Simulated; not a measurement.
**C₂H₁₀AsGa (SMILES [CH3][GaH-]([CH3])[AsH3+]): density, localisation and related maps**

The calculation's input:

```
crystal:
  periodic: [false, false, false]
  atoms:
    - {symbol: C, position_ang: [-1.220597, 1.203555, -1.109854]}
    - {symbol: Ga, position_ang: [-0.330182, 0.648731, 0.577757]}
    - {symbol: C, position_ang: [1.621182, 0.957288, 0.792043]}
    - {symbol: As, position_ang: [-0.203149, -2.033466, 0.041366]}
    - {symbol: H, position_ang: [-0.602267, 0.995485, -1.986280]}
    - {symbol: H, position_ang: [-1.395365, 2.283538, -1.082520]}
    - {symbol: H, position_ang: [-2.190830, 0.720786, -1.244698]}
    - {symbol: H, position_ang: [-1.216608, 0.458259, 1.877457]}
    - {symbol: H, position_ang: [1.789980, 2.007827, 1.048144]}
    - {symbol: H, position_ang: [2.050946, 0.354227, 1.594689]}
    - {symbol: H, position_ang: [2.170953, 0.754141, -0.130034]}
    - {symbol: H, position_ang: [-0.851436, -3.049960, 0.951803]}
    - {symbol: H, position_ang: [1.131209, -2.737619, -0.055887]}
    - {symbol: H, position_ang: [-0.767034, -2.591993, -1.245387]}
basis:
  gaussian: {orbitals: def2-TZVPP}
hamiltonian: {xc: pbe0, dispersion: d4}
output: {orbitals: {seedname: orbitals}}
```

Launched as:

```sh
dft run in.yaml --threads 4 --pin off --events-out ev --progress --plain --max-ram 11315MiB
```

Geometry: PBE0-D4/def2-TZVP.

Computed with RKS PBE0-D4/def2-TZVPP.

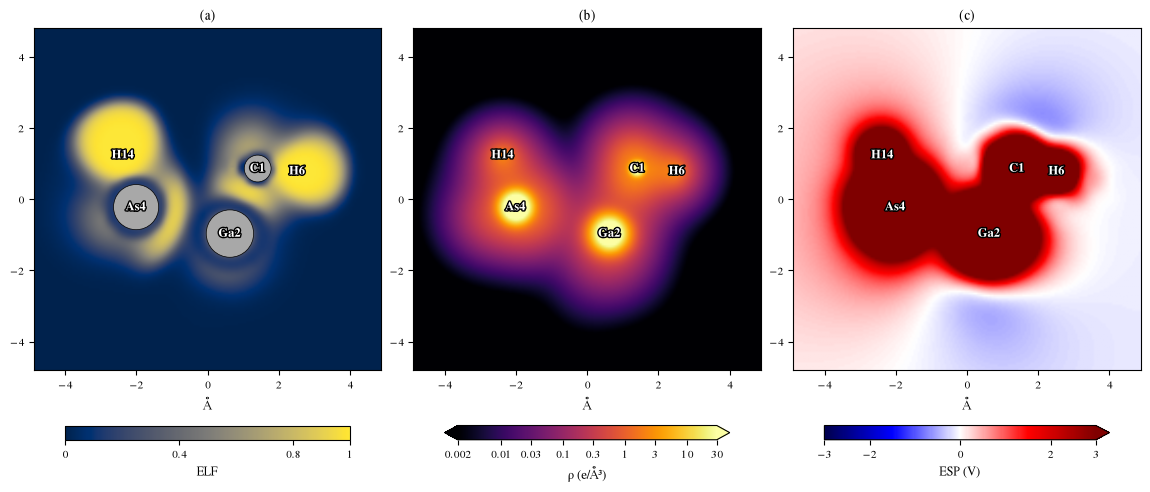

Figure 1. (a) electron localisation function; (b) total electron density; (c) molecular electrostatic potential on the plane of atoms Ga2, As4 and H14. Grey discs cover the atomic cores in the ELF map.

Read the bonding off the picture.

The plane passes through C, Ga, As and H nuclei. C–Ga (1.99 Å): ρ is about 0.75 e/Å³ halfway; the ELF peaks at about 0.90 in the valence shell of C, 0.7 Å from its nucleus, and is about 0.55 at the midpoint. Ga–As (2.74 Å): the density is about 0.3 e/Å³ at the midpoint, with its minimum of 0.24 e/Å³ about 1.2 Å from Ga; the ELF peaks at about 0.90 between the atoms: a shared electron pair. C–H (1.09 Å): ρ at the midpoint is about 1.9 e/Å³; the ELF climbs to about 1 towards the hydrogen, as it does in any bond to H: a covalent bond by its length. As–H (1.51 Å): ρ at the midpoint is about 1.2 e/Å³; the ELF climbs to about 1 towards the hydrogen. In this plane, outside the dense part of the molecule, the potential is most negative (−0.7 V) near C1.

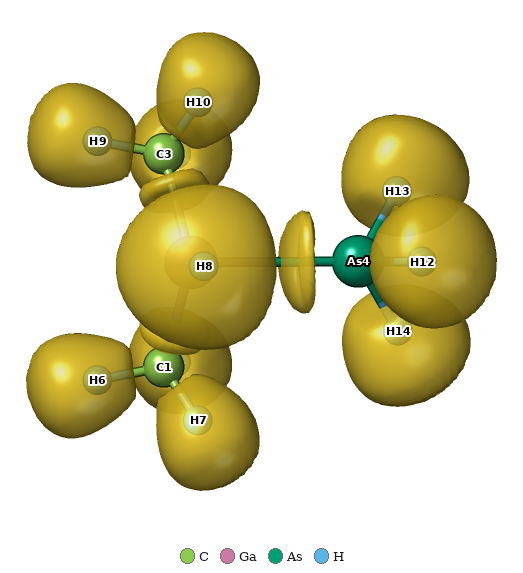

Figure 2. Isosurface of the electron localisation function at 0.8 (yellow), seen across its widest extent. Only the valence region is drawn (cores and ρ < 0.01 e/Å³ removed).

Describe the localisation domains.

At this value the surface marks out ten regions around hydrogen nuclei, one lobe of the valence shell of As pointing towards Ga (polar bonds) and two lobes of the valence shell of C pointing towards Ga (polar bonds).

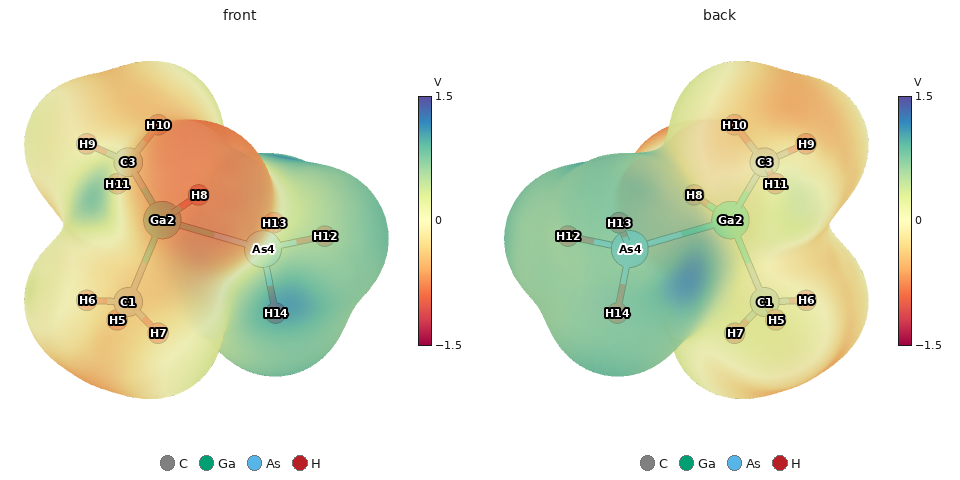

Figure 3. The electrostatic potential painted on the density surface at 0.001 e/bohr³, seen from the front and from behind; the colour scale runs from red (negative) to blue (positive).

Which sites attract a positive test charge, and which a negative one?

A positive charge is drawn to the negative regions and a negative charge to the positive ones. The most negative region (about −0.8 V) lies over H8, the most positive (about +1.1 V) over As4.

Time and hardware: the PBE0-D4/def2-TZVPP single point behind this (14 atoms in its input) took 6.5 s of wall time on 4 threads of Arm Neoverse V2. The host was shared, and the program was a development build.
